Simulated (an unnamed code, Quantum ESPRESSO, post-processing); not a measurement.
# 1T-NiO2, 1 layer in a field-effect set-up, part 4 of 8

Wanted: induced charge and band edges of 1T-NiO2, 1 layer beside a charged plate.

Quantum ESPRESSO 7.5; plane-wave DFT, LDA, GBRV ultrasoft pseudopotentials; geometry by the unnamed code with PAW datasets.

So far. Step 3 (SCF with pw.x: neutral sheet, no gate): The run needed 22 iterations to bring the estimated error under 1e-07 Ry. Step 6 (Bands along a path: neutral sheet, no gate): Along this path the valence top lies between K and Γ and the conduction bottom between Γ and M.

### 7. Ground state: charge 0.0116 e against a gate

gate = .true. adds a charged plate at zgate that balances tot_charge; a barrier (block_1 to block_2, block_height) keeps the electrons off it, and dipfield leaves the far side free of field. Negative tot_charge adds electrons. The total energies that the log prints beside a gate are not used here.

Input file g1.in:

```
&control
  prefix = 'g1'
  outdir = './out'
  pseudo_dir = './pseudo'
  calculation = 'scf'
  tprnfor = .true.
  tefield = .true.
  dipfield = .true.
  gate = .true.
/
&system
  ibrav = 0
  nat = 3
  ntyp = 2
  ecutwfc = 40
  ecutrho = 200
  occupations = 'smearing'
  smearing = 'fd'
  degauss = 0.004
  edir = 3
  emaxpos = 0.229769
  eopreg = 0.01
  eamp = 0.0
  zgate = 0.241769
  block = .true.
  block_1 = 0.158401
  block_2 = 0.325138
  block_height = 2.0
  tot_charge = 0.0116
  nbnd = 21
/
&electrons
  conv_thr = 1e-07
  mixing_beta = 0.4
  electron_maxstep = 120
  mixing_mode = 'local-TF'
  startingpot = 'file'
/
ATOMIC_SPECIES
  O   15.9990  o_lda_v1.2.uspp.F.UPF
  Ni  58.6934  ni_lda_v1.4.uspp.F.UPF
CELL_PARAMETERS angstrom
  2.82040935733560 0.00000000000000 0.00000000000000
  -1.41020467866780 2.44254615252397 0.00000000000000
  0.00000000000000 0.00000000000000 23.98981920010000
ATOMIC_POSITIONS crystal
  O   0.666666666667 0.333333333333 0.460725530457
  Ni  -0.000000000000 -0.000000000000 0.499999994732
  O   0.333333333333 0.666666666667 0.539274474811
K_POINTS automatic
  18 18 1 0 0 0
```

Command:

```bash
$ cp -r out/g0.save out/g1.save
$ OMP_NUM_THREADS=1 mpirun -n 4 pw.x -nk 4 -in g1.in > g1.out
```

The program printed:

```text
[banner, memory and clock lines left out]
Program PWSCF v.7.5 starts
[citation notice left out]

[...]
Message from routine setup:
[...]
bravais-lattice index     =            0
     lattice parameter (alat)  =       5.3298  a.u.
     unit-cell volume          =    1115.2661 (a.u.)^3
     number of atoms/cell      =            3
     number of atomic types    =            2
     number of electrons       =        29.99
     number of Kohn-Sham states=           21
     kinetic-energy cutoff     =      40.0000  Ry
     charge density cutoff     =     200.0000  Ry
     scf convergence threshold =      1.0E-07
     mixing beta               =       0.4000
     number of iterations used =            8  local-TF  mixing
     Exchange-correlation=  SLA  PZ   NOGX NOGC
                           (   1   1   0   0   0   0   0)

[...]
PseudoPot. # 1 for O  read from file:
     ./pseudo/o_lda_v1.2.uspp.F.UPF
     Pseudo is Ultrasoft + core correction, Zval =  6.0
     Generated by new atomic code, or converted to UPF format
     Using radial grid of  737 points,  5 beta functions with:
                l(1) =   0
                l(2) =   0
                l(3) =   1
                l(4) =   1
                l(5) =   2
     Q(r) pseudized with  8 coefficients,  rinner =    0.900   0.900   0.900
                                                       0.900   0.900

     PseudoPot. # 2 for Ni read from file:
     ./pseudo/ni_lda_v1.4.uspp.F.UPF
     Pseudo is Ultrasoft + core correction, Zval = 18.0
     Generated by new atomic code, or converted to UPF format
     Using radial grid of  865 points,  6 beta functions with:
                l(1) =   0
                l(2) =   0
                l(3) =   1
                l(4) =   1
                l(5) =   2
                l(6) =   2
     Q(r) pseudized with 10 coefficients,  rinner =    0.980   0.980   0.980
                                                       0.980   0.980

     atomic species   valence    mass     pseudopotential
     O                 6.00    15.99900     O ( 1.00)
     Ni               18.00    58.69340     Ni( 1.00)

      6 Sym. Ops. (no inversion) found

                                    s                        frac. trans.

      isym =  1     identity

 cryst.   s( 1) = (     1          0          0      )
                  (     0          1          0      )
                  (     0          0          1      )

 cart.    s( 1) = (  1.0000000  0.0000000  0.0000000 )
                  (  0.0000000  1.0000000  0.0000000 )
                  (  0.0000000  0.0000000  1.0000000 )

      isym =  2     120 deg rotation - cryst. axis [0,0,1]

 cryst.   s( 2) = (     0          1          0      )
                  (    -1         -1          0      )
                  (     0          0          1      )

 cart.    s( 2) = ( -0.5000000 -0.8660254  0.0000000 )
                  (  0.8660254 -0.5000000  0.0000000 )
                  (  0.0000000  0.0000000  1.0000000 )

      isym =  3     120 deg rotation - cryst. axis [0,0,-1]

 cryst.   s( 3) = (    -1         -1          0      )
                  (     1          0          0      )
                  (     0          0          1      )

 cart.    s( 3) = ( -0.5000000  0.8660254  0.0000000 )
                  ( -0.8660254 -0.5000000  0.0000000 )
                  (  0.0000000  0.0000000  1.0000000 )

      isym =  4     inv. 180 deg rotation - cart. axis [1,0,0]

 cryst.   s( 4) = (    -1          0          0      )
                  (     1          1          0      )
                  (     0          0          1      )

 cart.    s( 4) = ( -1.0000000  0.0000000  0.0000000 )
                  (  0.0000000  1.0000000  0.0000000 )
                  (  0.0000000  0.0000000  1.0000000 )

      isym =  5     inv. 180 deg rotation - cryst. axis [0,1,0]

 cryst.   s( 5) = (     1          1          0      )
                  (     0         -1          0      )
                  (     0          0          1      )

 cart.    s( 5) = (  0.5000000  0.8660254  0.0000000 )
                  (  0.8660254 -0.5000000  0.0000000 )
                  (  0.0000000  0.0000000  1.0000000 )

      isym =  6     inv. 180 deg rotation - cryst. axis [1,1,0]

 cryst.   s( 6) = (     0         -1          0      )
                  (    -1          0          0      )
                  (     0          0          1      )

 cart.    s( 6) = (  0.5000000 -0.8660254  0.0000000 )
                  ( -0.8660254 -0.5000000  0.0000000 )
                  (  0.0000000  0.0000000  1.0000000 )

[...]
number of k points=    37  Fermi-Dirac smearing, width (Ry)=  0.0040
[...]
Dense  grid:    53011 G-vectors     FFT dimensions: (  24,  24, 216)

     Smooth grid:    38259 G-vectors     FFT dimensions: (  24,  24, 192)

     Adding charged plate to compensate the charge of the system - add_gatefield
     see PRB 89, 245406 (2014), works only for 2D systems perpendicular to z
                                i.e. 3rd lattice vector is (0,0,c)

        prefactor of the potential in [Ha a.u.]:     0.002963
               position of the gate within cell:     0.24177
         ion-gate + gate-gate contribution to the total energy:     1.539163
                         gate-gate contribution:     0.000260

        Adding potential to prevent charge spilling into region of the gate
[...]
Dipole                0.0998 Ry au,          0.2538 Debye
[...]
total energy              =    -406.27875809 Ry
     estimated scf accuracy    <       0.00003029 Ry

     iteration #  6     ecut=    40.00 Ry     beta= 0.40
[...]
[...]
------------------
[...]
negative rho (up, down):  2.191E-03 0.000E+00

[...]
Dipole                0.0901 Ry au,          0.2291 Debye
[...]
total energy              =    -406.27876049 Ry
     estimated scf accuracy    <       0.00002096 Ry

[...]
iteration # 12     ecut=    40.00 Ry     beta= 0.40
[...]
[...]
------------------
[...]
negative rho (up, down):  2.447E-03 0.000E+00

[...]
Dipole                0.1016 Ry au,          0.2582 Debye
[...]
total energy              =    -406.27875791 Ry
     estimated scf accuracy    <       0.00000051 Ry

     iteration # 13     ecut=    40.00 Ry     beta= 0.40
[...]
[...]
------------------
[...]
negative rho (up, down):  2.463E-03 0.000E+00

[...]
Dipole                0.1017 Ry au,          0.2585 Debye
[...]
total energy              =    -406.27875791 Ry
     estimated scf accuracy    <       0.00000030 Ry

     iteration # 14     ecut=    40.00 Ry     beta= 0.40
[...]
[...]
------------------
[...]
negative rho (up, down):  2.492E-03 0.000E+00

[...]
Dipole                0.1020 Ry au,          0.2593 Debye
[...]
total energy              =    -406.27875783 Ry
     estimated scf accuracy    <       0.00000022 Ry

     iteration # 15     ecut=    40.00 Ry     beta= 0.40
[...]
[...]
------------------
[...]
negative rho (up, down):  2.519E-03 0.000E+00

[...]
Dipole                0.1024 Ry au,          0.2603 Debye
[...]
End of self-consistent calculation

          k = 0.0000 0.0000 0.0000 (  4831 PWs)   bands (ev):

  -108.9884 -69.8548 -69.8548 -69.5804 -24.7709 -22.3800 -11.0535 -11.0535
   -10.8969  -7.6707  -7.6707  -6.9500  -6.6632  -6.6632  -5.7996  -3.3775
    -3.3775   1.7593   2.2808   2.7219   3.2465

     occupation numbers
     1.0000   1.0000   1.0000   1.0000   1.0000   1.0000   1.0000   1.0000
     1.0000   1.0000   1.0000   1.0000   1.0000   1.0000   0.9862   0.0000
     0.0000   0.0000   0.0000   0.0000   0.0000

          k = 0.0000 0.0642 0.0000 (  4827 PWs)   bands (ev):

  -108.9883 -69.8562 -69.8551 -69.5802 -24.7298 -22.3817 -11.0785 -11.0282
   -10.8554  -7.8045  -7.7662  -6.8739  -6.7335  -6.5923  -5.7647  -3.4836
    -3.4027   1.8617   2.3668   2.8123   3.3247

     occupation numbers
     1.0000   1.0000   1.0000   1.0000   1.0000   1.0000   1.0000   1.0000
     1.0000   1.0000   1.0000   1.0000   1.0000   1.0000   0.9741   0.0000
     0.0000   0.0000   0.0000   0.0000   0.0000

[...]
the Fermi energy is    -5.5673 ev

!    total energy              =    -406.27875780 Ry
     estimated scf accuracy    <       0.00000006 Ry
     smearing contrib. (-TS)   =      -0.00020538 Ry
     internal energy E=F+TS    =    -406.27855242 Ry

     The total energy is F=E-TS. E is the sum of the following terms:
     one-electron contribution =   -3025.69320606 Ry
     hartree contribution      =    1511.00152830 Ry
     xc contribution           =     -49.00929570 Ry
     ewald contribution        =    1155.88313939 Ry
     electric field correction =       0.00011819 Ry
     gate field correction     =       1.53916346 Ry

     convergence has been achieved in  15 iterations

     negative rho (up, down):  2.519E-03 0.000E+00

     Forces acting on atoms (cartesian axes, Ry/au):

     atom    1 type  1   force =    -0.00000000   -0.00000000    0.03398514
     atom    2 type  2   force =     0.00000000    0.00000000   -0.00087214
     atom    3 type  1   force =     0.00000000    0.00000000   -0.03311300
     The non-local contrib.  to forces
     atom    1 type  1   force =     0.00000000    0.00000000    1.31105311
     atom    2 type  2   force =     0.00000000    0.00000000    0.00126014
     atom    3 type  1   force =     0.00000000    0.00000000   -1.29225332
     The ionic contribution  to forces
     atom    1 type  1   force =    -0.00000000    0.00000000  -54.63338038
     atom    2 type  2   force =     0.00000000    0.00000000   -0.00000739
     atom    3 type  1   force =     0.00000000   -0.00000000   54.63338777
     The local contribution  to forces
     atom    1 type  1   force =    -0.00000000    0.00000000   53.39794519
     atom    2 type  2   force =     0.00000000    0.00000000    0.09005572
     atom    3 type  1   force =     0.00000000   -0.00000000  -53.35414938
     The core correction contribution to forces
     atom    1 type  1   force =    -0.00000000    0.00000000   -0.00779263
     atom    2 type  2   force =    -0.00000000    0.00000000    0.00005568
     atom    3 type  1   force =     0.00000000   -0.00000000    0.00766963
     The Hubbard contrib.    to forces
     atom    1 type  1   force =     0.00000000    0.00000000    0.00000000
     atom    2 type  2   force =     0.00000000    0.00000000    0.00000000
     atom    3 type  1   force =     0.00000000    0.00000000    0.00000000
     The SCF correction term to forces
     atom    1 type  1   force =    -0.00000000   -0.00000000    0.00011894
     atom    2 type  2   force =     0.00000001    0.00000000    0.00100757
     atom    3 type  1   force =    -0.00000000   -0.00000000    0.00060622

     Gate contribution to forces:
     atom    1 type  1   force =    -0.00000000    0.00000000   -0.01998343
     atom    2 type  2   force =    -0.00000000    0.00000000   -0.05157252
     atom    3 type  1   force =    -0.00000000    0.00000000   -0.01439825

     Total force =     0.047458     Total SCF correction =     0.001182

[...]
```

Hardware: 4 MPI ranks of Arm Neoverse V2, shared host.

Read from the output:

```
Fermi energy : -5.567 eV
```

The run needed 15 iterations to bring the estimated error under 1e-07 Ry.

### 8. Density by pp.x

Input file g1.rho.in:

```
&inputpp
  prefix = 'g1'
  outdir = './out'
  filplot = 'g1.rho.dat'
  plot_num = 0
/
```

Command:

```bash
$ OMP_NUM_THREADS=1 mpirun -n 4 pp.x -in g1.rho.in > g1.rho.out
```

Hardware: 4 MPI ranks.

This step gave:

```
electrons by integration : 29.99 e
```

The density integrates to 29.988 electrons, as the 29.99 of the input ask.

### 9. Potential by pp.x

The potential should show the barrier, the kink at the plate, the step of the dipole correction and a flat far side.

Input file g1.pot.in:

```
&inputpp
  prefix = 'g1'
  outdir = './out'
  filplot = 'g1.pot.dat'
  plot_num = 11
/
```

Command:

```bash
$ OMP_NUM_THREADS=1 mpirun -n 4 pp.x -in g1.pot.in > g1.pot.out
```

The program printed:

```text
[banner, memory and clock lines left out]
Program POST-PROC v.7.5 starts
[citation notice left out]

[...]
./out/g1.save/

[...]
negative rho (up, down):  2.519E-03 0.000E+00

     Adding external electric field

     Computed dipole along edir(3) :
        Dipole                0.1024 Ry au,          0.2603 Debye
        Dipole field          0.0012 Ry au,

        Potential amp.       -0.1036 Ry
        Total length         44.8808 bohr

     Calling punch_plot, plot_num =  11

     Adding external electric field

     Computed dipole along edir(3) :
        Dipole                0.1024 Ry au,          0.2603 Debye
        Dipole field          0.0012 Ry au,

        Potential amp.       -0.1036 Ry
        Total length         44.8808 bohr

     Writing data to file  g1.pot.dat
     Message from routine chdens:
     namelist plot not found or invalid, exiting
```

Electrostatic potential energy of an electron, with the sawtooth; zero at the Fermi level. The potential energy, planar mean by z:

| z (Å) | potential energy, planar mean (eV) |
| --- | --- |
| 0.0 | 8.28 |
| 2.5 | 8.28 |
| 5.0 | 35.5 |
| 7.5 | 36.4 |
| 10.0 | 7.88 |
| 12.5 | -10.0 |
| 15.0 | 8.26 |
| 17.5 | 8.28 |
| 20.0 | 8.28 |
| 22.5 | 8.28 |

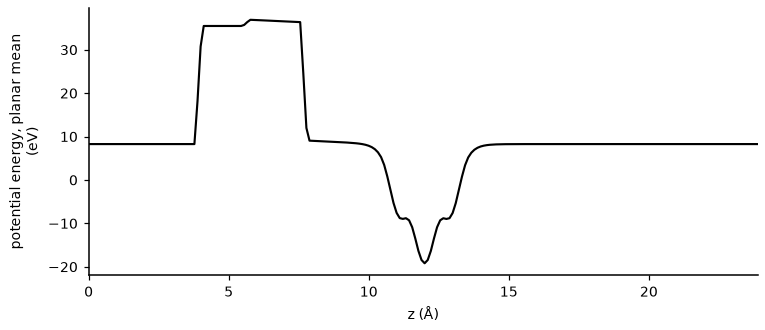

Potential energy, planar mean against z.

### 10. Induced charge

The planar mean oscillates, so the rows of the table below give means over windows of 0.78 Å about each position, cut where the curve ends. Its maxima inside the range that stand out by 2 % of the span (Å: e/Å³): 11.00: -4.6e-4, 11.77: 4.6e-4, 12.22: 5.8e-4, 12.99: 1.5e-4. Its minima: 10.44: -0.00121, 11.33: -7.4e-4, 11.99: -7.8e-4, 12.55: -1.9e-4, 13.33: -6.5e-5.

The planar mean by z; means over each step:

| z (Å) | planar mean (e/Å³) |
| --- | --- |
| 5.85 | -4.0e-8 |
| 6.63 | -4.2e-7 |
| 7.41 | -3.8e-6 |
| 8.19 | -1.6e-5 |
| 8.97 | -9.3e-5 |
| 9.75 | -5.2e-4 |
| 10.53 | -9.9e-4 |
| 11.31 | -4.9e-4 |
| 12.09 | 4.9e-6 |
| 12.87 | -7.7e-6 |
| 13.65 | -3.9e-5 |
| 14.43 | -7.8e-6 |
| 15.21 | -9.2e-7 |
| 15.99 | -9.3e-8 |

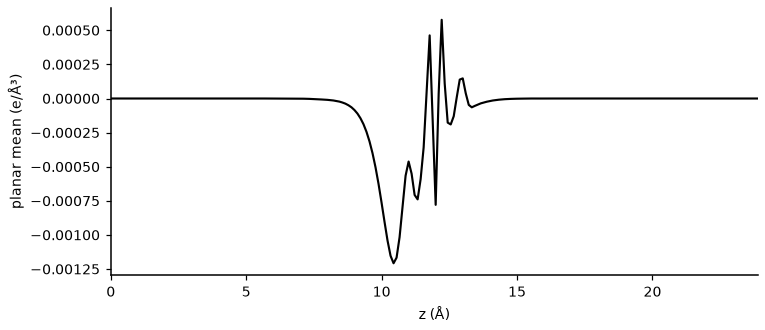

Planar mean against z.

The running integral, electrons below z by z:

| z (Å) | running integral, electrons below z (e/Å²) |
| --- | --- |
| 6 | -2.4e-8 |
| 7 | -3.9e-7 |
| 8 | -5.5e-6 |
| 9 | -4.3e-5 |
| 10 | -4.1e-4 |
| 11 | -0.00133 |
| 12 | -0.00170 |
| 13 | -0.00165 |
| 14 | -0.00168 |
| 15 | -0.00168 |
| 16 | -0.00168 |
| 17 | -0.00168 |
| 18 | -0.00168 |
| 19 | -0.00168 |
| 20 | -0.00168 |
| 21 | -0.00168 |
| 22 | -0.00168 |
| 23 | -0.00168 |

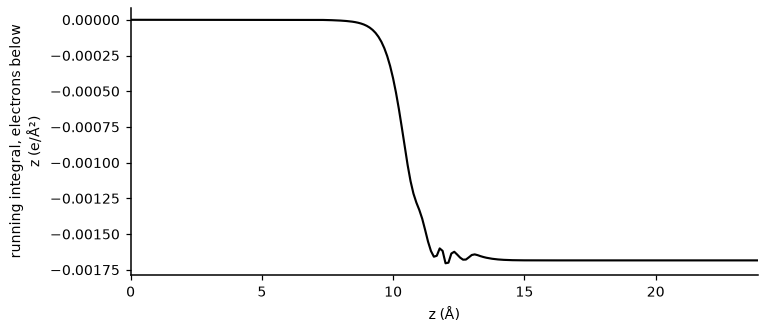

Running integral, electrons below z against z.

[end of part 4 of 8]

[Logs are printed without paths, hosts, clocks, repeated set-up lines and the standing remarks that a program may print on its own settings, such as how far it seeks lower states.]

[Hosts, paths, dates, database ids (printed as entryN), source tags and the programs' standing remarks are cut or masked in the printed files.]

[Maps of the electrostatic potential energy from the unnamed code leave out the sawtooth potential of an applied field or a dipole correction, so their vacuum need not be flat; planar profiles and work functions include it.]
